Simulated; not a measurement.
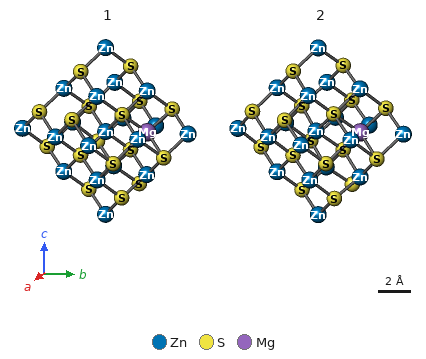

Two geometries of a defect cell of composition Zn₃₂S₃₂Mg, drawn at one scale. One is the start of a relaxation, the other its converged end. Style: ball-and-stick. Shown: the atoms within 5.8 Å of the atom that moves most (axes of the cell of the calculation (origin shifted)), slightly off an axis.

All numbers below come from DFT, PBEsol, PAW, plane waves. Set-up: plane-wave cutoff 420 eV; k-point mesh 1 × 1 × 1; mesh shifted by (0.25, 0.25, 0.25); no spin polarisation; atoms relaxed in a fixed cell; force threshold 0.03 eV/Å; at most 80 steps.

### Which of the two is the end point?

Structure 2 is the relaxed one. After 6 geometry steps the energy has fallen by 1.131 eV per cell of the calculation. Largest force component: 1.4 eV/Å at the start, 0.018 eV/Å at the end. The atom that moves furthest is a Zn atom (0.17 Å roughly along [0 −3 1]). By element the largest moves are Zn 0.17 Å, S 0.11 Å, Mg 0.03 Å. The cell stays as it was. Among the contacts that change: S–Zn 2.272 → 2.442 Å, S–Zn 2.303 → 2.450 Å, S–Zn 2.319 → 2.443 Å, S–Zn 2.344 → 2.448 Å. Bond angles that change, for instance: S–Zn–S 109.7° → 115.9°, S–Zn–S 108.8° → 114.9°, S–Zn–S 110.5° → 106.4°.

Time and hardware: the PBEsol relaxation behind this (65 atoms in its input) took 5.3 s of wall time on one NVIDIA GB200 GPU, with 8 threads of Arm Neoverse V2. Launch command: `dft run in.yaml --threads 8 --pin off --max-ram 118750MiB --runs-dir r --events-out ev --progress --plain --backend cuda --devices 0, --max-vram 170GiB`. The host was shared, and the program was a development build.
